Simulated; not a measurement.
## Single-point calculation of CuMoO$_{2}$ (part 1 of 2)

The run: single-point calculation of CuMoO$_{2}$ (8 atoms in the cell). Method and program: DFT PBE+U, scalar-relativistic, plane waves, PAW, Ueff = 6 eV on Mo atom 2 d; Ueff = 6 eV on Mo atom 6 d, spin-polarised.

The structure was built on a prototype by a generator; it need not be a known phase. It belongs to a series of runs on one base structure; here: random orbitals: random, high filling. Figures and captions count atoms from 1; the log counts them from 0 in places.

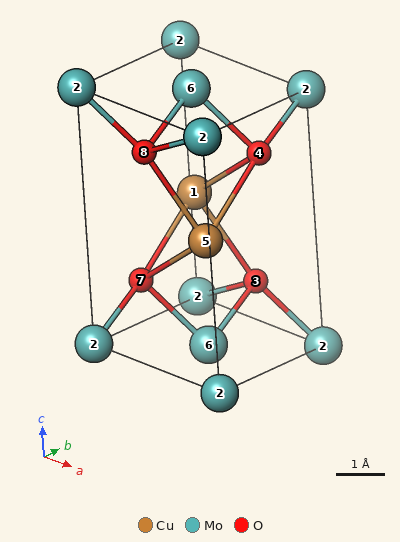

*The structure as given in the input (ball-and-stick view of the reduced cell, seen slightly off an axis; atoms are numbered from 1 in the order of the input). An atom can appear more than once, as a periodic image.*

Near neighbours in the periodic cell (some may lie outside the picture): Cu has 6 O at 2.38 Å; Mo has 6 O at 2.05 Å; O has 3 Cu at 2.38 Å and 3 Mo at 2.05 Å.

Input:
```yaml
crystal:
  lattice:
    - [1.50094674, 0.866572, 5.44900941]
    - [-1.50094674, 0.866572, 5.44900941]
    - [0.0, -3.466288, 10.89801882]
  atoms:
    - { symbol: Cu, position: [0.5, 0.5, 0.25] }
    - { symbol: Mo, position: [0.0, 0.0, 0.0], spin: 3.0 }
    - { symbol: O, position: [0.2667, 0.2667, 0.13335] }
    - { symbol: O, position: [0.7333, 0.7333, 0.36665] }
    - { symbol: Cu, position: [0.5, 0.5, 0.75] }
    - { symbol: Mo, position: [0.0, 0.0, 0.5], spin: -3.0 }
    - { symbol: O, position: [0.2667, 0.2667, 0.63335] }
    - { symbol: O, position: [0.7333, 0.7333, 0.86665] }
basis:
  ecutwfc: 420
  ecutrho_ratio: 4
kpoints:
  mp_grid: { grid: [7, 7, 4] }
hamiltonian:
  xc: pbe
  hubbard:
    sites:
      - { site: 1, l: d, u_eff: 6.0, starting_ns: [{ spin: up, occupation_matrix: s1up }, { spin: down, occupation_matrix: s1down }] }
      - { site: 5, l: d, u_eff: 6.0, starting_ns: [{ spin: up, occupation_matrix: s5up }, { spin: down, occupation_matrix: s5down }] }
    occupation_matrices:
      s1up:
        matrix:
          - [0.79646, 0.227, -0.27544, 0.05315, -0.06726]
          - [0.227, 0.40538, 0.26934, 0.16612, -0.25676]
          - [-0.27544, 0.26934, 0.50191, 0.16443, -0.22389]
          - [0.05315, 0.16612, 0.16443, 0.74629, 0.32407]
          - [-0.06726, -0.25676, -0.22389, 0.32407, 0.49996]
      s1down:
        matrix:
          - [0.02, 0.0, 0.0, 0.0, 0.0]
          - [0.0, 0.02, 0.0, 0.0, 0.0]
          - [0.0, 0.0, 0.02, 0.0, 0.0]
          - [0.0, 0.0, 0.0, 0.02, 0.0]
          - [0.0, 0.0, 0.0, 0.0, 0.02]
      s5up:
        matrix:
          - [0.02, 0.0, 0.0, 0.0, 0.0]
          - [0.0, 0.02, 0.0, 0.0, 0.0]
          - [0.0, 0.0, 0.02, 0.0, 0.0]
          - [0.0, 0.0, 0.0, 0.02, 0.0]
          - [0.0, 0.0, 0.0, 0.0, 0.02]
      s5down:
        matrix:
          - [0.79646, 0.227, -0.27544, 0.05315, -0.06726]
          - [0.227, 0.40538, 0.26934, 0.16612, -0.25676]
          - [-0.27544, 0.26934, 0.50191, 0.16443, -0.22389]
          - [0.05315, 0.16612, 0.16443, 0.74629, 0.32407]
          - [-0.06726, -0.25676, -0.22389, 0.32407, 0.49996]
    ns_hold: { iters: 5 }
scf:
  occupations: { method: gaussian, width: 0.05 }
  lower_state_search: "off"
  max_iter: 150
output:
  forces: true
  stress: true
  eigenvalues: true
  populations: true
  hubbard: { sites: [{ site: 1, l: d }, { site: 5, l: d }] }
  write_density: true
  write_potential: true
  elf: true
  volumetric_format: npy
magnetization:
  spin_polarized: true
```

Hardware: 4 threads of Arm Neoverse V2, 24 GiB of memory available, shared host.

Launch command:
```bash
dft run input.yaml --threads 4 --pin off --max-ram 6144MiB --backend cpu --events-out ev --progress --plain --runs-dir out
```

Output:
```
Warning: crystal.symmetry: narrowed to the stabiliser of the occupation matrices — unitary ops 4 → 2, anti-unitary 4 → 2; lowered by the specified shells (site 1, l: d), (site 5, l: d); largest admitted image defect 2.2e-16, smallest excluded 6.5e-1 — at a splitting's scale: the group the occupation matrices' own texture admits
basis.fft_grid_basis auto: the FFT boxes are laid along the combinations [[1, -1, 0], [0, 1, 0], [-1, -1, 1]] of the cell's own vectors, 3.002, 5.718 and 5.199 Å long. The dense box has 24×40×36 points. Along the cell's own vectors, as sized, it would have 40×40×80, 3.70 times as many. Of the 4 symmetry operations that the crystal satisfies within crystal.symmetry.tolerance (time reversal apart; of a slab, those that keep its plane) the dense box along the cell's own vectors carries 4, and the one as laid loses 2 of those. basis.fft_grid_basis: typed keeps the cell's own vectors: state it where this run's energies or levels are differenced outside the engine with another run's, or held beside a run that keeps those vectors. Those combinations have planes normal to reciprocal vector 3, as the cell's own vectors have. Each planar average written beside output.write_density, output.write_potential has a row for each plane of the box: 36. The volumetric files lie along those combinations, not along the cell's own vectors: a cube or XSF file states them, and fields.json those of NumPy files.
Cu: projections on atomic orbitals take those of the free atom [Ne] 3s2 3p6 3d10 4s1, of charge +0.00 (hamiltonian.pseudopotentials.projection_atoms); the dataset's partial waves leave at most 2.0e-6 of an orbital's norm unspanned inside its sphere
Mo: projections on atomic orbitals take those of the free atom [Ar 3d10] 4s2 4p6 4d5 5s1, of charge +0.00 (hamiltonian.pseudopotentials.projection_atoms); the dataset's partial waves leave at most 6.0e-6 of an orbital's norm unspanned inside its sphere
O: projections on atomic orbitals take those of the free atom [He] 2s2 2p4, of charge +0.00 (hamiltonian.pseudopotentials.projection_atoms); the dataset's partial waves leave at most 1.9e-8 of an orbital's norm unspanned inside its sphere
Engine: dft, aarch64-unknown-linux-gnu
Pseudopotentials: kind: paw
Pseudopotential: Cu, paw, valence charge 19, recommended cutoff 420 eV (normal), Cu.paw
Pseudopotential: Mo, paw, valence charge 14, recommended cutoff 420 eV (normal), Mo.paw
Pseudopotential: O, paw, valence charge 6, recommended cutoff 420 eV (normal), O.paw
Functional definition: PBE
  parameter kappa = 0.804
  parameter beta = 0.06672455060314922
  exchange = pbe_x(kappa = kappa, mu = beta*pi^2/3)
  correlation = pbe_c(beta = beta)
Crystal: 8 atoms, lattice volume = 85.049 Å³
Basis set: ecut = 420 eV, 1643 PW (Γ), FFT grids on a1−a2, a2, −a1−a2+a3, exchange–correlation on 48×80×72 points (8 copies of the dense FFT grid, shifted against one another)
Bands: 58, of which v1, the nominal top of the filled ones, is band 45 counted from 1 (44 counted from 0)
Symmetry: 2 space group operations
k-points: 99 of 196
Non-local potential: Cu, projectors of the file, l = 0: 3, l = 1: 2, l = 2: 3, l = 3: 1
Non-local potential: Mo, projectors of the file, l = 0: 3, l = 1: 2, l = 2: 2, l = 3: 1
Non-local potential: O, projectors of the file, l = 0: 2, l = 1: 2, l = 2: 1
PAW form: soft (Blöchl's): semilocal exchange-correlation on the pseudo side does not see the compensation charge
PAW one-centre angular grid: Cu, 590 points (default); XC on 64 Gauss nodes
PAW one-centre angular grid: Mo, 590 points (default); XC on 64 Gauss nodes
PAW one-centre angular grid: O, 110 points (default); XC on 64 Gauss nodes
Initial density: superposition of atomic densities (chi_scale 0.1, normalization cell, long waves kept (reshape's long-wave potential 0.26 eV rms))
Starting moments: Σ|m| = 6 μB on 2 of 8 sites
Initial wavefunctions: pseudopotential atomic-orbital guess
Functional: x = pbe(κ = 0.804, μ = 0.2195149727645171), c = pbe(β = 0.06672455060314922)
SCF iter   1: F=—  HF=-25417.893007 eV  |F-HF|=—  |Δ(HF+E_count)|=         —  Δρ=9.64e-2 (↑9.64e-2 ↓9.64e-2)  dr2=3.58e1  dr2_m=2.68e0  M=0.000 μB ∫|m|=4.379 μB  β_m=0.30  ethr=3.10e-3  ⟨swp⟩=5.9  Hψ=18743  notcnv=0  defer=153
preconditioner: auto → Kerker (q_TF=auto, 2.754 Å⁻¹)  [metal: Δε(μ)=0.007 eV  Ē_g=12.880 eV  σ=0.050 eV  W_gap=0.08  n_scr=32 (ndim 8)  ℏωp=30.7 eV  f_vac=0.000  D(μ)=2.24/eV (n_scr^D=12)]
spin=Collinear: Kerker preconditioning applied to the charge; magnetization (m = ρ↑ − ρ↓) channel mixes plain (no charge-response kernel on spin).
SCF iter   2: F=—  HF=-25413.858801 eV  |F-HF|=—  |Δ(HF+E_count)|=    4.03e0  Δρ=5.55e-2 (↑5.55e-2 ↓5.55e-2)  dr2=1.53e1  dr2_m=1.14e0  M=0.000 μB ∫|m|=4.675 μB  β_m=0.30  ethr=3.10e-3  ⟨swp⟩=2.1  Hψ=11664  notcnv=0  defer=518
SCF iter   3: F=—  HF=-25411.621362 eV  |F-HF|=—  |Δ(HF+E_count)|=    2.24e0  Δρ=3.02e-2 (↑3.02e-2 ↓3.02e-2)  dr2=2.10e0  dr2_m=3.98e-1  M=0.000 μB ∫|m|=5.171 μB  β_m=0.30  ethr=3.10e-3  ⟨swp⟩=2.3  Hψ=9169  notcnv=0  defer=543
SCF iter   4: F=—  HF=-25411.426382 eV  |F-HF|=—  |Δ(HF+E_count)|=   1.95e-1  Δρ=1.89e-2 (↑1.89e-2 ↓1.89e-2)  dr2=5.67e-1  dr2_m=2.06e-1  M=0.000 μB ∫|m|=5.297 μB  β_m=1.00  ethr=2.33e-3  ⟨swp⟩=2.1  Hψ=8569  notcnv=0  defer=525
SCF iter   5: F=—  HF=-25411.634375 eV  |F-HF|=—  |Δ(HF+E_count)|=   2.08e-1  Δρ=1.22e-2 (↑1.22e-2 ↓1.22e-2)  dr2=2.97e-1  dr2_m=1.17e-2  M=0.000 μB ∫|m|=5.469 μB  β_m=1.00  ethr=6.30e-4  ⟨swp⟩=2.9  Hψ=9723  notcnv=0  defer=525
SCF iter   6: F=—  HF=-25411.621508 eV  |F-HF|=—  |Δ(HF+E_count)|=   1.29e-2  Δρ=4.46e-3 (↑4.46e-3 ↓4.46e-3)  dr2=1.45e-1  dr2_m=1.31e-3  M=0.000 μB ∫|m|=5.415 μB  β_m=0.30  ethr=3.30e-4  ⟨swp⟩=2.1  Hψ=8472  notcnv=0  defer=530
Mixer restart at iter 6: flushing history
SCF iter   7: F=—  HF=-25413.403282 eV  |F-HF|=—  |Δ(HF+E_count)|=         —  Δρ=1.04e-2 (↑1.04e-2 ↓1.04e-2)  dr2=2.73e-1  dr2_m=3.09e-2  M=0.000 μB ∫|m|=5.591 μB  β_m=1.00  ethr=1.61e-4  ⟨swp⟩=3.3  Hψ=9237  notcnv=0  defer=530
SCF iter   8: F=—  HF=-25414.998892 eV  |F-HF|=—  |Δ(HF+E_count)|=    1.60e0  Δρ=1.24e-2 (↑1.24e-2 ↓1.24e-2)  dr2=4.27e-1  dr2_m=3.29e-2  M=0.000 μB ∫|m|=5.695 μB  β_m=1.00  ethr=1.61e-4  ⟨swp⟩=2.2  Hψ=10575  notcnv=0  defer=548
SCF iter   9: F=—  HF=-25416.231965 eV  |F-HF|=—  |Δ(HF+E_count)|=    1.23e0  Δρ=1.24e-2 (↑1.24e-2 ↓1.24e-2)  dr2=4.54e-1  dr2_m=2.26e-2  M=0.000 μB ∫|m|=5.733 μB  β_m=1.00  ethr=1.61e-4  ⟨swp⟩=2.1  Hψ=8886  notcnv=0  defer=548
SCF iter  10: F=—  HF=-25417.003575 eV  |F-HF|=—  |Δ(HF+E_count)|=   7.72e-1  Δρ=4.59e-3 (↑4.59e-3 ↓4.59e-3)  dr2=7.87e-2  dr2_m=6.36e-3  M=0.000 μB ∫|m|=5.713 μB  β_m=0.30  ethr=1.61e-4  ⟨swp⟩=2.4  Hψ=10938  notcnv=0  defer=522
SCF iter  11: F=—  HF=-25417.588856 eV  |F-HF|=—  |Δ(HF+E_count)|=   5.85e-1  Δρ=7.81e-3 (↑7.81e-3 ↓7.81e-3)  dr2=1.88e-1  dr2_m=1.33e-2  M=0.000 μB ∫|m|=5.713 μB  β_m=1.00  ethr=8.74e-5  ⟨swp⟩=2.3  Hψ=8518  notcnv=0  defer=520
SCF iter  12: F=—  HF=-25417.956057 eV  |F-HF|=—  |Δ(HF+E_count)|=   3.67e-1  Δρ=7.24e-3 (↑7.24e-3 ↓7.24e-3)  dr2=1.77e-1  dr2_m=5.65e-3  M=0.000 μB ∫|m|=5.697 μB  β_m=1.00  ethr=8.74e-5  ⟨swp⟩=2.1  Hψ=7663  notcnv=0  defer=515
SCF iter  13: F=—  HF=-25418.243868 eV  |F-HF|=—  |Δ(HF+E_count)|=   2.88e-1  Δρ=1.06e-2 (↑1.06e-2 ↓1.06e-2)  dr2=3.77e-1  dr2_m=7.04e-3  M=0.000 μB ∫|m|=5.688 μB  β_m=1.00  ethr=8.74e-5  ⟨swp⟩=2.3  Hψ=8071  notcnv=0  defer=523
SCF iter  14: F=—  HF=-25418.535959 eV  |F-HF|=—  |Δ(HF+E_count)|=   2.92e-1  Δρ=2.24e-2 (↑2.24e-2 ↓2.24e-2)  dr2=8.83e-1  dr2_m=1.93e-2  M=0.000 μB ∫|m|=5.669 μB  β_m=1.00  ethr=8.74e-5  ⟨swp⟩=2.5  Hψ=10314  notcnv=0  defer=523
SCF iter  15: F=—  HF=-25418.513624 eV  |F-HF|=—  |Δ(HF+E_count)|=   2.23e-2  Δρ=1.40e-2 (↑1.40e-2 ↓1.40e-2)  dr2=4.14e-1  dr2_m=8.85e-3  M=0.000 μB ∫|m|=5.652 μB  β_m=0.30  ethr=8.74e-5  ⟨swp⟩=2.1  Hψ=10017  notcnv=0  defer=537
Mixer restart at iter 15: flushing history
spin-set hold released at iteration 15 (site moments' squared step at or under half its running peak, from the soft ceiling on): the magnetisation degrees of freedom join the quasi-Newton model from the next iteration; the mixer history was flushed
SCF iter  16: F=—  HF=-25418.535256 eV  |F-HF|=—  |Δ(HF+E_count)|=   2.16e-2  Δρ=1.07e-2 (↑1.07e-2 ↓1.07e-2)  dr2=2.43e-1  dr2_m=5.94e-3  M=0.000 μB ∫|m|=5.645 μB  β_m=0.65  ethr=8.74e-5  ⟨swp⟩=2.1  Hψ=7881  notcnv=0  defer=541
SCF iter  17: F=—  HF=-25418.600333 eV  |F-HF|=—  |Δ(HF+E_count)|=   6.51e-2  Δρ=3.44e-3 (↑3.44e-3 ↓3.44e-3)  dr2=3.87e-2  dr2_m=1.12e-3  M=0.000 μB ∫|m|=5.614 μB  β_m=0.63  ethr=8.74e-5  ⟨swp⟩=2.7  Hψ=9984  notcnv=0  defer=541
SCF iter  18: F=—  HF=-25418.603908 eV  |F-HF|=—  |Δ(HF+E_count)|=   3.57e-3  Δρ=3.29e-3 (↑3.29e-3 ↓3.29e-3)  dr2=1.93e-2  dr2_m=4.47e-4  M=0.000 μB ∫|m|=5.604 μB  β_m=0.55  ethr=4.30e-5  ⟨swp⟩=2.1  Hψ=11087  notcnv=0  defer=531
SCF iter  19: F=—  HF=-25418.600711 eV  |F-HF|=—  |Δ(HF+E_count)|=   3.20e-3  Δρ=8.83e-4 (↑8.83e-4 ↓8.83e-4)  dr2=2.80e-3  dr2_m=1.89e-4  M=0.000 μB ∫|m|=5.602 μB  β_m=0.74  ethr=2.15e-5  ⟨swp⟩=2.1  Hψ=7501  notcnv=0  defer=511
SCF iter  20: F=—  HF=-25418.601601 eV  |F-HF|=—  |Δ(HF+E_count)|=   8.89e-4  Δρ=2.87e-4 (↑2.87e-4 ↓2.87e-4)  dr2=4.97e-4  dr2_m=1.02e-5  M=0.000 μB ∫|m|=5.598 μB  β_m=0.87  ethr=3.11e-6  ⟨swp⟩=2.1  Hψ=7276  notcnv=0  defer=511
SCF iter  21: F=—  HF=-25418.601621 eV  |F-HF|=—  |Δ(HF+E_count)|=   2.06e-5  Δρ=1.23e-4 (↑1.23e-4 ↓1.23e-4)  dr2=6.81e-5  dr2_m=4.55e-7  M=0.000 μB ∫|m|=5.598 μB  β_m=0.90  ethr=5.52e-7  ⟨swp⟩=2.0  Hψ=6990  notcnv=0  defer=511
SCF iter  22: F=—  HF=-25418.601613 eV  |F-HF|=—  |Δ(HF+E_count)|=   7.97e-6  Δρ=4.04e-5 (↑4.04e-5 ↓4.04e-5)  dr2=4.11e-6  dr2_m=1.17e-7  M=0.000 μB ∫|m|=5.598 μB  β_m=0.95  ethr=7.56e-8  ⟨swp⟩=2.1  Hψ=7142  notcnv=0  defer=511
SCF iter  23: F=—  HF=-25418.601614 eV  |F-HF|=—  |Δ(HF+E_count)|=   8.93e-7  Δρ=1.12e-5 (↑1.12e-5 ↓1.12e-5)  dr2=4.94e-7  dr2_m=9.57e-9  M=0.000 μB ∫|m|=5.599 μB  β_m=0.91  ethr=4.57e-9  ⟨swp⟩=2.0  Hψ=6993  notcnv=0  defer=511
iter 24 met the thresholds in force, and the SCF goes on: an eigenvalue changes by 0.95 meV, over its tolerance of 0.50 meV (output.eigenvalues, Limitations)
SCF iter  24: F=-25418.601614 eV  HF=-25418.601614 eV  |F-HF|=1.87e-8  |Δ(HF+E_count)|=   5.69e-8  Δρ=6.39e-6 (↑6.39e-6 ↓6.39e-6)  dr2=9.33e-8  dr2_m=3.62e-9  M=0.000 μB ∫|m|=5.599 μB  β_m=0.95  ethr=1.11e-10  ⟨swp⟩=12.6  Hψ=40389  notcnv=0
iter 25 met the thresholds in force, and the SCF goes on: an eigenvalue changes by 0.060 meV, over its tolerance of 0.057 meV (output.eigenvalues, Limitations)
SCF iter  25: F=-25418.601614 eV  HF=-25418.601614 eV  |F-HF|=1.28e-9  |Δ(HF+E_count)|=   3.19e-8  Δρ=1.37e-6 (↑1.37e-6 ↓1.37e-6)  dr2=4.93e-9  dr2_m=3.59e-10  M=0.000 μB ∫|m|=5.599 μB  β_m=1.00  ethr=1.04e-10  ⟨swp⟩=5.5  Hψ=30238  notcnv=0
Mixer restart at iter 25: flushing history
SCF iter  26: F=-25418.601614 eV  HF=-25418.601614 eV  |F-HF|=2.61e-8  |Δ(HF+E_count)|=   8.36e-9  Δρ=2.72e-6 (↑2.72e-6 ↓2.72e-6)  dr2=2.76e-8  dr2_m=7.67e-11  M=0.000 μB ∫|m|=5.599 μB  ethr=5.48e-12  ⟨swp⟩=4.9  Hψ=29029  notcnv=0
WARN: hamiltonian.hubbard: on 2 of 4 specified blocks the occupation matrix of this SCF's result fails the test of the specified filling. At site 1 ↑ (sites count from 0 in the list of atoms of the cell that this SCF solves) the least filled combination of the orbitals specified full has occupation 0.357, and the fullest combination of the orbitals specified empty has occupation 0.931; the filling counts as kept where the first is at least 0.75 and exceeds the second by more than 0.25. The same holds at site 5 ↓. The state of this SCF's result may not hold the specified filling, though these bounds can also misjudge a state that does. This warning does not say which state is lower in energy, or whether the specified filling is a self-consistent state at all; see hamiltonian.hubbard.sites[].starting_ns, Limitations, and scf.initial_density.shell_occupations in the input reference
SCF 1 converged in 26 iterations: F = -25418.601614 eV  dr2 = 2.76e-8
  greatest PAW one-centre occupation: 1.000 electrons in one spin orbital (limit 2), on the Cu atom at site 4 (counted from 0), in its partial waves of l = 1
```

The run behind this (8 atoms in its input) needed 24 s of wall time on 4 threads of Arm Neoverse V2. The machine was shared with other jobs. The program was a development build.
